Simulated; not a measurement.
# As monolayer: modes against uniaxial strain along a, the zigzag direction, with the width clamped, part 2 of 2

Aim: how do the optical modes of As monolayer shift and split under this strain?

DFT PBE, scalar-relativistic, plane waves, PAW; PAW set soft_1.

So far. Step 3 (Tight relaxation): The largest force component left is 0.048 meV/Å, within the tolerances set.

### 4. Zone-centre response at rest

The force constants come from the linear response of the density to a displacement.

The modes at rest are the reference of the series.

The input, input.yaml:

```yaml
crystal:
  lattice:
    - [3.60623874, 0.0, 0.0]
    - [-1.80311937, 3.1230943609, 0.0]
    - [0.0, 0.0, 26.58]
  atoms:
    - { symbol: As, position: [0.3333333333, 0.6666666667, 0.402383496] }
    - { symbol: As, position: [0.6666666667, 0.3333333333, 0.3500619517] }
  periodic: [true, true, false]
kpoints:
  mp_grid: { grid: [9, 9, 1] }
hamiltonian:
  xc: pbe
  pseudopotentials: { kind: paw, paw: { folder: soft_1 } }
scf:
  occupations: { method: fixed }
output:
  eigenvalues: true
phonons:
  method: dfpt
```

Run with:

```bash
> dft run input.yaml --threads 4 --pin off --max-ram 16384MiB --backend cpu --events-out ev --progress --plain --runs-dir out
```

Numbers of over 12 decimals in the logs are rounded to 6 here.

Output:

```text
Warning: crystal.symmetry: narrowed to the stabiliser of the run's FFT grids — unitary ops 12 → 6. A phonons.method: dfpt run fills in the rows of the dynamical matrix that it does not solve by its symmetry operations, which is exact only for operations that map its FFT grids onto themselves: filled in by any other, the frequencies could depend on the order in which like atoms are typed, or, by more than the grids' own error, on where the crystal sits among the grids' points. Excluded: 6 operations. The run can therefore solve more perturbations, solve them on more k-points, or both, and cost more. [rest of the remark cut]
[...]
Crystal: 2 atoms, lattice volume = 299.361 Å³
Basis set: ecut = 420 eV, 5801 PW (Γ), exchange–correlation on 50×50×360 points (8 copies of the dense FFT grid, shifted against one another)
Bands: 19, of which v1, the nominal top of the filled ones, is band 15 counted from 1 (14 counted from 0)
Symmetry: 12 space group operations
k-points: 25 of 81 (irreducible under 2 space group operations, time reversal used)
[...]
SCF iter   8: F=-9712.279878 eV  HF=-9712.279878 eV  |F-HF|=9.09e-11  |Δ(HF+E_count)|=  2.93e-10  Δρ=1.82e-7  dr2=7.41e-11  ethr=1.00e-12  ⟨swp⟩=17.1  Hψ=5105  notcnv=0
SCF 1 converged in 8 iterations: F = -9712.279878 eV  dr2 = 7.41e-11
[...]
DFPT response loops at Γ: preconditioner auto → none (the input reference at scf.mixing.eps_inf says where Resta's filter doesn't serve); β = 0.50; Broyden in place of MSR1
SCF converged after 8 iterations
Free energy (F): -9712.279878 eV
[...]
Internal energy: -9712.279878 eV  (E = F + TS)
E sigma→0 (E₀):  -9712.279878 eV
Fermi energy:    -5.368401 eV
[...]
--- Band table (eV; the first three rows and the last of 25) ---
  k-point 0: bands = [... 11 lower, -12.5337, -5.9029, -5.3684, -5.3684, -3.4132, -1.8660, -1.8660, -0.5145]
  k-point 1: bands = [... 11 lower, -12.5179, -6.7002, -5.8293, -5.7107, -2.7664, -1.8207, -1.5226, -0.2850]
  k-point 2: bands = [... 11 lower, -12.6286, -8.2849, -6.3569, -5.7479, -3.4834, -1.0187 (-1.0187°), -1.0175, 0.1683]
  k-point 24: bands = [... 11 lower, -13.6200, -8.6469, -8.5173, -6.1330, -2.3657, -2.1921, -0.5353, 1.6126]
  ° read free of the cell's end (the report's vacuum.weakly_bound_levels)
--- Phonons (Γ-DFPT): 4 representative perturbations + reference, on 25 of 81 k-points (Σ response iterations 18) ---
  ASR residual: 8.556e-5 → 0.000e0 eV/Å²; symmetrization residual: 1.113e-5 eV/Å²
  The last average, over the group as it would stand without the narrowing to the FFT grids, took up to 5.329e-15 eV/Å² of the zone centre's force constants
  ASR residual per site (eV/Å²): 8.28e-5 8.56e-5
  Γ frequencies (cm⁻¹): 0.00 0.00 0.00 235.66 235.66 302.68
  non-analytic LO–TO correction: not included (Born effective charges unavailable; polar crystals: no LO–TO splitting at Γ)
```

Elapsed: 15 s, on 4 threads of Intel Xeon Platinum 8488C (Sapphire Rapids), shared host; peak memory 0.99 GiB.

This step gave:

```
sum-rule residual before enforcement                    : 8.56e-5 eV/Å²
point group                                             : -3m
highest optical mode at the zone centre (no LO-TO term) : 302.7 cm⁻¹
lowest optical zone-centre mode                         : 235.7 cm⁻¹
```

Patterns of degenerate modes are one choice out of their space. Modes at Γ:

```csv
mode,frequency (cm⁻¹),symmetry
1,0.0,acoustic
2,0.0,acoustic
3,0.0,acoustic
4,235.7,Eg
5,235.7,Eg
6,302.7,A1g
```

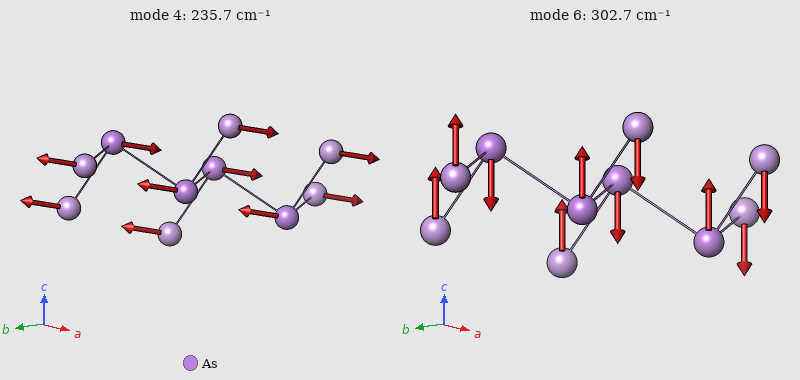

Displacement patterns of modes 4 and 6 at Γ; arrows are exaggerated. 2×1×1 cells are drawn. Some periodic images of atoms are drawn too.

Before it was imposed, the acoustic sum rule was missed by 8.6e-5 eV/Å². Small misses are needed for a sound result but don't prove that mesh and cutoff are converged. The lowest optical mode is real, 236 cm⁻¹.

### 5. A member of the series: uniaxial strain of +5 % along a, the zigzag direction, with the width clamped

The cell takes a uniaxial strain of +5 % along a, the zigzag direction, with the width clamped. The cell is held, and the atoms relax in it.

input.yaml, the sections that differ from step 4:

```yaml
crystal:
  lattice:
    - [3.786550677, 0.0, 0.0]
    - [-1.8932753385, 3.1230943609, 0.0]
    - [0.0, 0.0, 26.58]
  atoms:
    - { symbol: As, position: [0.3320973506, 0.6641947013, 0.4020222141] }
    - { symbol: As, position: [0.6679026494, 0.3358052987, 0.3504232336] }
  periodic: [true, true, false]
output:
  forces: true
  stress: true
  eigenvalues: true
relax:
  adjacent_minimum: "off"
  f_tol: 0.001
  max_steps: 60
# kpoints, hamiltonian, scf: as in step 4
# phonons: removed
```

Output:

```text
[...]
--- Relaxed structure (5 steps of the walk, 4 accepted, 0 SCFs on fresh bases) ---
  F+E_penalty+E_count = -9712.23924394 eV   max|allowed force component| = 3.207e-4 eV/Å
  cell:  # Å, volume = 314.3286 Å³
    - [3.786550677, 0.0, 0.0]
    - [-1.8932753385, 3.1230943609, 0.0]
    - [0.0, 0.0, 26.58]
  atoms:
    - { symbol: As, position: [0.331811, 0.663623, 0.401932] }
    - { symbol: As, position: [0.668189, 0.336377, 0.350513] }
[key lines of the parts left out:]
SCF converged after 2 iterations
Free energy (F): -9712.239244 eV
Fermi energy:    -5.443257 eV
P = ½ c Tr σ = -1.3182 N/m
```

Run time: 7.2 s. Hardware: 4 threads; peak memory 0.66 GiB; 26 s of CPU time.

Hardly anything moved in the relaxation; the energy changed by under 0.2 meV an atom.

This step gave:

```yaml
gap_on_the_k_mesh: 1.418 eV
area_per_atom: 5.913 Å²
```

The largest force component left is 0.32 meV/Å.

### 6. Modes of this member: uniaxial strain of +5 % along a, the zigzag direction, with the width clamped

The zone-centre modes follow for uniaxial strain of +5 % along a, the zigzag direction, with the width clamped.

input.yaml, the sections that differ from step 5:

```yaml
crystal:
  lattice:
    - [3.786550677, 0.0, 0.0]
    - [-1.8932753385, 3.1230943609, 0.0]
    - [0.0, 0.0, 26.58]
  atoms:
    - { symbol: As, position: [0.3318114073, 0.6636228146, 0.4019324336] }
    - { symbol: As, position: [0.6681885927, 0.3363771854, 0.3505130141] }
  periodic: [true, true, false]
output:
  eigenvalues: true
phonons:
  method: dfpt
# kpoints, hamiltonian, scf: as in step 5
# relax: removed
```

Output:

```text
[...]
Crystal: 2 atoms, lattice volume = 314.329 Å³
Basis set: ecut = 420 eV, 6121 PW (Γ), exchange–correlation on 54×54×360 points (8 copies of the dense FFT grid, shifted against one another)
Bands: 19, of which v1, the nominal top of the filled ones, is band 15 counted from 1 (14 counted from 0)
Symmetry: 4 space group operations
k-points: 25 of 81 (irreducible under 2 space group operations, time reversal used)
[...]
SCF iter   9: F=-9712.239244 eV  HF=-9712.239244 eV  |F-HF|=5.46e-12  |Δ(HF+E_count)|=  2.13e-10  Δρ=5.22e-8  dr2=9.82e-12  ethr=1.00e-12  ⟨swp⟩=7.3  Hψ=2308  notcnv=0
SCF 1 converged in 9 iterations: F = -9712.239244 eV  dr2 = 9.82e-12
[...]
SCF converged after 9 iterations
Free energy (F): -9712.239244 eV
[...]
Internal energy: -9712.239244 eV  (E = F + TS)
E sigma→0 (E₀):  -9712.239244 eV
Fermi energy:    -5.443249 eV
[...]
--- Band table (eV; the first three rows and the last of 25) ---
  k-point 0: bands = [... 11 lower, -12.4439, -5.7925, -5.7471, -5.4432, -3.9553, -2.2716, -1.9171, -0.4929]
  k-point 1: bands = [... 11 lower, -12.4493, -6.7154, -6.1388, -5.6484, -3.3320, -1.9189, -1.9107, -0.2835]
  k-point 2: bands = [... 11 lower, -12.6151, -8.1338, -6.7900, -5.6161, -3.8526, -1.4057, -1.1801, 0.1953]
  k-point 24: bands = [... 11 lower, -13.6830, -8.5691, -8.3522, -6.1430, -2.3691, -2.1339, -0.5914, 1.4499]
[...]
ASR residual: 5.692e-5 → 0.000e0 eV/Å²; symmetrization residual: 4.038e-6 eV/Å²
[...]
ASR residual per site (eV/Å²): 4.12e-5 5.69e-5
  Γ frequencies (cm⁻¹): 0.00 0.00 0.00 220.20 231.38 293.37
[...]
```

It took 21 s on 4 threads; peak memory 1 GiB.

This step gave:

* sum-rule residual before enforcement: 5.69e-5 eV/Å²
* point group: 2/m
* highest optical mode at the zone centre (no LO-TO term): 293.4 cm⁻¹
* lowest optical zone-centre mode: 220.2 cm⁻¹

Patterns of degenerate modes are one choice out of their space. Modes at Γ:

```csv
mode,frequency (cm⁻¹),symmetry
1,0.0,acoustic
2,0.0,acoustic
3,0.0,acoustic
4,220.2,Bg
5,231.4,Ag
6,293.4,Ag
```

The lowest optical mode is real, 220 cm⁻¹, and the highest lies at 293.4 cm⁻¹.

For the highest optical mode at the zone centre (no LO-TO term), step 4 gave 303 cm⁻¹; this run, with strain 5 %, gives 293 cm⁻¹ (-3 %).

### 7. A member of the series: uniaxial strain of -3 % along a, the zigzag direction, with the width clamped

The cell takes a uniaxial strain of -3 % along a, the zigzag direction, with the width clamped. The cell is held, and the atoms relax in it.

input.yaml, the sections that differ from step 6:

```yaml
crystal:
  lattice:
    - [3.4980515778, 0.0, 0.0]
    - [-1.7490257889, 3.1230943609, 0.0]
    - [0.0, 0.0, 26.58]
  atoms:
    - { symbol: As, position: [0.3340149002, 0.6680298004, 0.4025657875] }
    - { symbol: As, position: [0.6659850998, 0.3319701996, 0.3498796602] }
  periodic: [true, true, false]
output:
  forces: true
  stress: true
  eigenvalues: true
relax:
  adjacent_minimum: "off"
  f_tol: 0.001
  max_steps: 60
# kpoints, hamiltonian, scf: as in step 6
# phonons: removed
```

Output:

```text
[...]
Crystal: 2 atoms, lattice volume = 290.380 Å³
Basis set: ecut = 420 eV, 5607 PW (Γ), exchange–correlation on 48×48×360 points (8 copies of the dense FFT grid, shifted against one another)
Bands: 19, of which v1, the nominal top of the filled ones, is band 15 counted from 1 (14 counted from 0)
Symmetry: 4 space group operations
[...]
° read free of the cell's end (the report's vacuum.weakly_bound_levels)
--- Relaxed structure (5 steps of the walk, 5 accepted, 0 SCFs on fresh bases) ---
  F+E_penalty+E_count = -9712.26205294 eV   max|allowed force component| = 1.194e-5 eV/Å
  cell:  # Å, volume = 290.3797 Å³
    - [3.4980515778, 0.0, 0.0]
    - [-1.7490257889, 3.1230943609, 0.0]
    - [0.0, 0.0, 26.58]
  atoms:
    - { symbol: As, position: [0.334373, 0.668746, 0.402658] }
    - { symbol: As, position: [0.665627, 0.331254, 0.349788] }
[key lines of the parts left out:]
SCF converged after 3 iterations
Free energy (F): -9712.262053 eV
Fermi energy:    -5.030214 eV
P = ½ c Tr σ = 1.0172 N/m
```

It took 7 s on 4 threads; peak memory 0.63 GiB; 26 s of CPU time.

Hardly anything moved in the relaxation; the energy changed by under 0.2 meV an atom.

Numbers from this step:

* gap on the k-mesh: 1.256 eV
* area per atom: 5.462 Å²

The largest force component left is 0.012 meV/Å.

### 8. Zone-centre modes of the member: uniaxial strain of -3 % along a, the zigzag direction, with the width clamped

The zone-centre modes follow for uniaxial strain of -3 % along a, the zigzag direction, with the width clamped.

input.yaml, the sections that differ from step 7:

```yaml
crystal:
  lattice:
    - [3.4980515778, 0.0, 0.0]
    - [-1.7490257889, 3.1230943609, 0.0]
    - [0.0, 0.0, 26.58]
  atoms:
    - { symbol: As, position: [0.3343732054, 0.6687464107, 0.4026578025] }
    - { symbol: As, position: [0.6656267946, 0.3312535893, 0.3497876452] }
  periodic: [true, true, false]
output:
  eigenvalues: true
phonons:
  method: dfpt
# kpoints, hamiltonian, scf: as in step 7
# relax: removed
```

Output:

```text
[...]
Crystal: 2 atoms, lattice volume = 290.380 Å³
Basis set: ecut = 420 eV, 5607 PW (Γ), exchange–correlation on 48×48×360 points (8 copies of the dense FFT grid, shifted against one another)
Bands: 19, of which v1, the nominal top of the filled ones, is band 15 counted from 1 (14 counted from 0)
Symmetry: 4 space group operations
[...]
k-point 24: bands = [... 11 lower, -13.5526, -8.6863, -8.6121, -6.1062, -2.3545, -2.2349, -0.5095, 1.6596]
  ° read free of the cell's end (the report's vacuum.weakly_bound_levels)
[...]
ASR residual: 1.190e-4 → 0.000e0 eV/Å²; symmetrization residual: 2.456e-6 eV/Å²
[...]
ASR residual per site (eV/Å²): 1.19e-4 1.19e-4
  Γ frequencies (cm⁻¹): 0.00 0.00 0.00 237.44 243.24 308.49
[...]
[key lines of the parts left out:]
SCF converged after 8 iterations
Free energy (F): -9712.262053 eV
Fermi energy:    -5.030184 eV
```

Run time: 15 s. Hardware: 4 threads; peak memory 0.94 GiB.

Numbers from this step:

```
sum-rule residual before enforcement                    : 1.19e-4 eV/Å²
highest optical mode at the zone centre (no LO-TO term) : 308.5 cm⁻¹
lowest optical zone-centre mode                         : 237.4 cm⁻¹
```

Patterns of degenerate modes are one choice out of their space. Modes at Γ:

```csv
mode,frequency (cm⁻¹),symmetry
1,0.0,acoustic
2,0.0,acoustic
3,0.0,acoustic
4,237.4,Ag
5,243.2,Bg
6,308.5,Ag
```

The lowest optical mode is real, 237 cm⁻¹, and the highest lies at 308.5 cm⁻¹.

### 9. All members side by side

The members are set side by side, also those not shown above.

Energies are extrapolated to zero smearing, and E0 is that at rest; the cell is clamped and the atoms are relaxed. State of the crystal along the series:

```csv
strain (%),E - E0 (meV/atom),gap on mesh (eV)
-3,8.912,1.256
-2,3.858,1.39
-1,0.9401,1.516
0,0,1.635
1,0.8954,1.591
2,3.495,1.548
3,7.676,1.506
4,13.32,1.462
5,20.32,1.418
```

Optical modes are counted from below at rest and tracked from member to member by their patterns, and modes that stay within 0.3 cm⁻¹ of each other stand once; labels, where given, are those at rest, then, where named, those of the strained cell; the cell is clamped and the atoms are relaxed. Optical modes along the series:

```
strain (%)  optical mode 1 Eg to Bg single part (cm⁻¹)  optical mode 2 Eg to Ag single part (cm⁻¹)  optical mode 3 A1g to Ag (cm⁻¹)
        -3                                       243.2                                       237.4                            308.5
        -2                                       240.9                                       236.9                            306.5
        -1                                       238.3                                       236.3                            304.6
         0                                       235.7                                       235.7                            302.7
         1                                       232.8                                       234.9                            300.8
         2                                       229.9                                       234.2                            298.9
         3                                       226.8                                       233.3                            297.1
         4                                       223.6                                       232.4                            295.2
         5                                       220.2                                       231.4                            293.4
```

Value and slope at zero strain of a cubic (a lower polynomial where under five rows exist) through the rows within 2 % of rest. Slopes at rest:

```
                               mode  frequency (cm⁻¹)  shift per percent of strain (cm⁻¹)
optical mode 1 Eg to Bg single part             235.7                               -2.76
optical mode 2 Eg to Ag single part             235.7                               -0.68
           optical mode 3 A1g to Ag             302.7                                -1.9
```

### 10. Summary of results

* members: 9
* highest optical mode at the zone centre (no LO-TO term), at rest: 302.7 cm⁻¹
* optical mode 1 Eg to Bg single part, shift per percent: -2.76 cm⁻¹
* optical mode 2 Eg to Ag single part, shift per percent: -0.68 cm⁻¹
* optical mode 3 A1g to Ag, shift per percent: -1.90 cm⁻¹

The strain lowers the symmetry: the level at 235.7 cm⁻¹ splits, into 220.2 and 231.4 cm⁻¹ at +5 %. The fastest shift in the table of slopes is -2.8 cm⁻¹ for each percent (optical mode 1 Eg to Bg single part). The width is clamped, so the contraction across the strain that a free sheet shows is left out. These are harmonic frequencies at zero temperature: anharmonic shifts, linewidths and thermal expansion are left out. The starting cell was built on a prototype and not taken from a measurement. Only the zone centre was solved, so an instability at another wavevector cannot show here. In a sheet the LO-TO splitting vanishes at the zone centre, so no such term is missing here.

[Logs are printed without paths, hosts, clocks, repeated set-up lines and the standing remarks that a program may print on its own settings, such as how far it seeks lower states.]

[Hosts, paths, dates, database ids (printed as entryN), source tags and the programs' standing remarks are cut or masked in the printed files.]
